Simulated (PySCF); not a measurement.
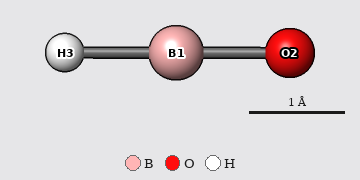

Fig. 1: The input geometry (ball-and-stick view, seen on its broad side; atoms are numbered from 1 in the order of the input). Bond lengths as drawn: B–H 1.17 Å and B–O 1.20 Å.

# BHO: frequency calculation

- system: BHO
- method: RKS PBE0-D4/def2-TZVP, density fitting (PySCF 2.14.0)

The geometry comes from this level: PBE0-D4/def2-TZVP.

Input:
```python
import json, numpy as np
from pyscf import gto, scf, dft, mp, cc
EV, BOHR = 27.211386245988, 0.529177210903
mol = gto.M(atom="""
B -1.234958 0.656820 -0.678254
O -0.402631 0.225540 0.067640
H -2.049843 1.079097 -1.408501
""", basis="def2-tzvp", charge=0, spin=0, max_memory=7225, verbose=0)
def mean_field(mol, dm=None):
    mf = dft.RKS(mol, xc="pbe0").density_fit()
    mf.conv_tol = 1e-9; mf.grids.level = 4
    mf.kernel(dm0=dm)
    if not mf.converged: mf = mf.newton().run(mf.mo_coeff, mf.mo_occ)
    assert mf.converged
    return mf
def d4(mol):
    from pyscf.dispersion.dftd4 import DFTD4Dispersion
    real = gto.M(atom=[(mol.atom_pure_symbol(i), mol.atom_coord(i)) for i in range(3)], unit='B', charge=mol.charge, spin=None, basis='def2-svp', verbose=0)
    r = DFTD4Dispersion(real, xc="pbe0", atm=True).get_dispersion(grad=True); return r["energy"], r["gradient"]
def energy_and_gradient(mol, dm=None):
    mf = mean_field(mol, dm); e, g = d4(mol)
    return mf, (mf.e_tot + e) * EV, (mf.nuc_grad_method().kernel()[:3] + g) * EV / BOHR
out = {}
from pyscf.hessian import thermo
mf = mean_field(mol); n = mol.natm; h = mf.Hessian().kernel(); x0 = mol.atom_coords()
for i in range(n):
    for a in range(3):
        g = []
        for s in (1, -1):
            x = x0.copy(); x[i, a] += s * 0.005; g.append(d4(mol.set_geom_(x, unit='B', inplace=False))[1])
        h[i, :, a, :] += (g[0] - g[1]) / 0.01
for i in range(n): h[i, i] -= h[i].sum(0)  # translational sum rule: the analytic Hessian lacks the grid's response
w = thermo.harmonic_analysis(mol, h, imaginary_freq=False)['freq_wavenumber']; r = w[w > 0] * 1.239842e-4; T = [298.15, 498.15, 698.15, 898.15]
print("Vibrations: " + " ".join(f"{a:.2f}" for a in w) + f" cm⁻¹, zero-point energy {r.sum() / 2:.6f} eV")
A = [r.sum() / 2 + 8.617333e-5 * t * np.log(1 - np.exp(-r / 8.617333e-5 / t)).sum() for t in T]
out.update(energy=(mf.e_tot + d4(mol)[0]) * EV, converged=True, hessian=(h.transpose(0, 2, 1, 3).reshape(3 * n, -1) * EV / BOHR**2).round(5).tolist(), temperatures=T, free_energy=A)
out['s2'] = mf.spin_square()[0]; out['nelec'] = mol.nelec
print(f"Total energy {out['energy']:.6f} eV, <S^2> {out['s2']:.4f}")
json.dump(out, open("out.json", "w"), default=float)
```

Machine: 4 threads of AMD EPYC, 23 GiB of memory available, shared host.

Launched with:
```bash
OMP_NUM_THREADS=4 python run.py
```

Output:
```
Vibrations: 778.61 778.63 1883.15 2892.24 cm⁻¹, zero-point energy 0.392573 eV
Total energy -2738.262738 eV, <S^2> 0.0000
```

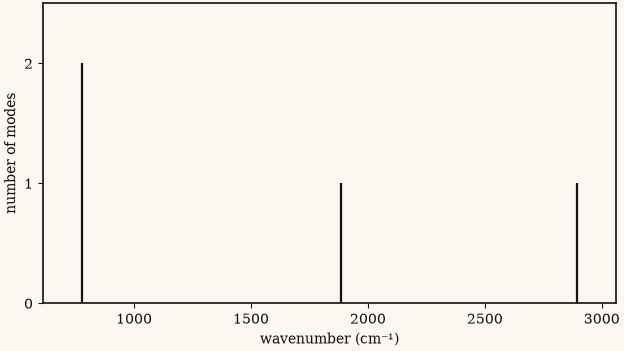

Fig. 2: Harmonic vibrational wavenumbers from the force constants; neighbouring modes closer than 10 cm⁻¹ are counted in one stick. 4 modes from 779 to 2892 cm⁻¹, none imaginary.

Summary:

- outcome: converged
- total energy: −2738.2627 eV
- wall time: 8.2 s (CPU time 28 s)
- peak memory: 0.94 GiB
